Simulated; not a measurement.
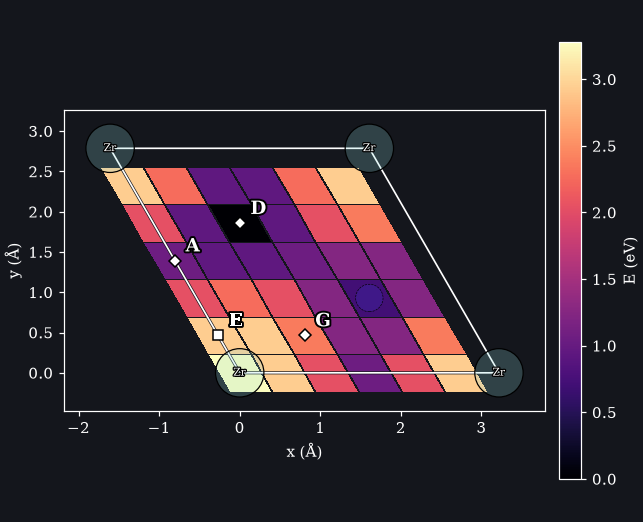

O on a two-dimensional sheet of Zr₂N of the M2X type (3 atoms of substrate and one adsorbate in a 1 × 1 cell). O is moved over the surface cell; relaxed at each place: the height of the adsorbate's atoms; substrate rigid; the origin of the map has the adsorbate above Zr1. Places are given modulo a cell vector. The map is drawn in real space over the plane of the surface. The scan uses a 6 × 6 grid; 10 points were computed and 26 follow by symmetry. All energies are given in eV relative to the lowest grid point. Energies and slopes of some neighbouring points disagree (a jump in structure or state, or too coarse a mesh). The magnetic moment jumps between some neighbouring points. With one adsorbate in each 1 × 1 cell, its nearest image is 3.2 Å away, so neighbouring adsorbates interact. Level of theory: DFT PBE+D3(BJ), scalar-relativistic, plane waves, PAW. Settings: cutoff 420 eV, k-mesh 9×9×1, gaussian smearing 0.1 eV, spin-polarised.

Drawn: one coloured cell a grid point, labelled circles for the atoms of the top layer and small ones for the second layer, the outline of one cell of the plane, lettered points.

Q: Is D the lowest point of the computed grid?

A: Yes. D, at a threefold hollow over a third-layer Zr atom, (2/6, 4/6) of the cell vectors, has the lowest energy of the grid.

Q: Rank the lettered points by energy, lowest first.

A: D (0.00 eV), A (1.06 eV), G (2.37 eV), E (2.94 eV).

PAW datasets: the set soft_1.

Time and hardware: a run of the calculation behind this (4 atoms in its input) took 29 min (wall time) on one thread of Arm Neoverse V1. Command: `dft run input.yaml --threads 1 --pin off --max-ram 3072MiB --backend cpu --events-out ev --progress --plain --runs-dir out`. The host was shared, so the time is rough. The program was a development build.
